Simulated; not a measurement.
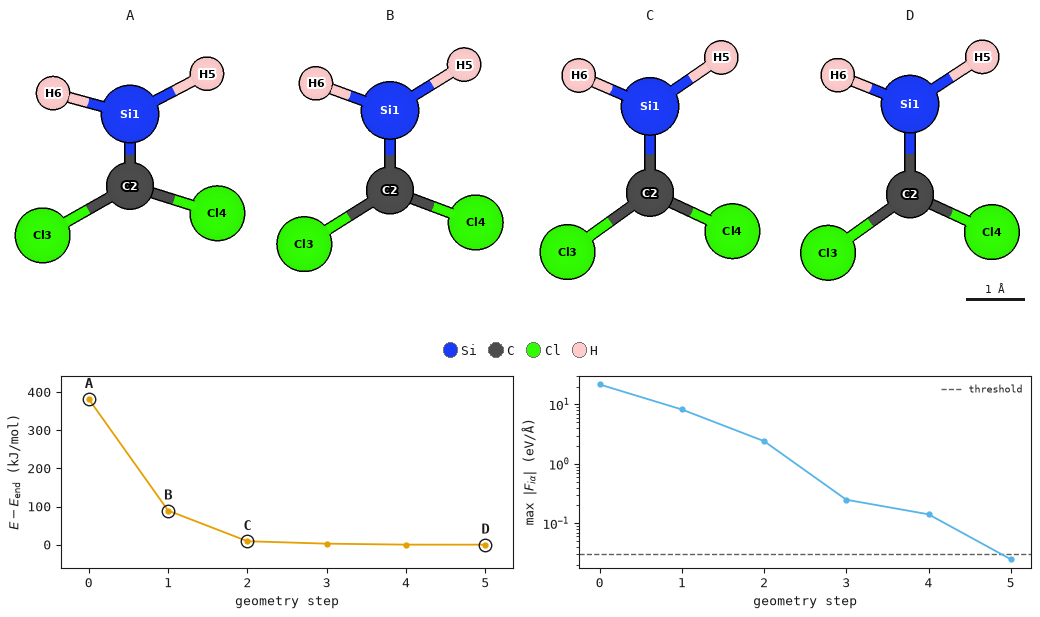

Frames of a relaxation of CH$_{2}$Cl$_{2}$Si, marked on the history of the run. A ball-and-stick model, seen at a tilt.



Computed with RKS PBE-D4/def2-SVP.

Input
```yaml
crystal:
  periodic: [false, false, false]
  atoms:
    - {symbol: Si, position_ang: [-0.337677, 0.653889, -0.138522]}
    - {symbol: C, position_ang: [0.291307, -0.564090, 0.119473]}
    - {symbol: Cl, position_ang: [0.019396, -1.226897, 1.699583]}
    - {symbol: Cl, position_ang: [1.238188, -1.208307, -1.183720]}
    - {symbol: H, position_ang: [-0.068953, 1.180920, -1.518060]}
    - {symbol: H, position_ang: [-1.142261, 1.164486, 1.021246]}
basis:
  gaussian: {orbitals: def2-SVP}
hamiltonian: {xc: pbe, dispersion: d4}
relax: {f_tol: 0.03, max_steps: 250}
```

Run as
```bash
dft run in.yaml --threads 2 --pin off --events-out ev --progress --plain --max-ram 4352MiB
```

What happens along the run?

Answer. The largest moves after the best rigid fit, 0.36 Å, are those of Cl3 and Cl4. Largest moves by element: Cl 0.36 Å, H 0.35 Å, Si 0.19 Å, C 0.17 Å. Among the contacts that change: Si1–Cl3 2.654 → 3.061 Å, Si1–C2 1.395 → 1.752 Å, Si1–H5 1.501 → 1.491 Å, C2–Cl3 1.735 → 1.740 Å. Among the angles between lasting bonds that change: Cl3–C2–Cl4 128.9° → 115.0°, H5–Si1–H6 133.4° → 120.5°, Si1–C2–Cl3 115.6° → 122.5°. After 5 geometry steps the energy has fallen by 381.8 kJ/mol. The largest force component goes from 22 to 0.025 eV/Å. From step 0 to 1: H atoms move most (0.19 Å), energy −292.4 kJ/mol. From step 1 to 2: Cl atoms move most (0.17 Å), energy −80.3 kJ/mol. From step 2 to 5: Si1 moves most (0.04 Å), energy −9.04 kJ/mol.

```csv
step,"E − E(0), kJ/mol","largest force component, eV/Å"
0,0.00,21.6557
1,-292.43,8.2198
2,-372.77,2.4082
3,-379.18,0.2494
4,-381.72,0.1417
5,-381.81,0.0249
```

Timing: the run behind this (6 atoms in its input) took 7 s of wall time on 2 threads of Arm Neoverse V2. The host was shared with other jobs. The program was a development build.
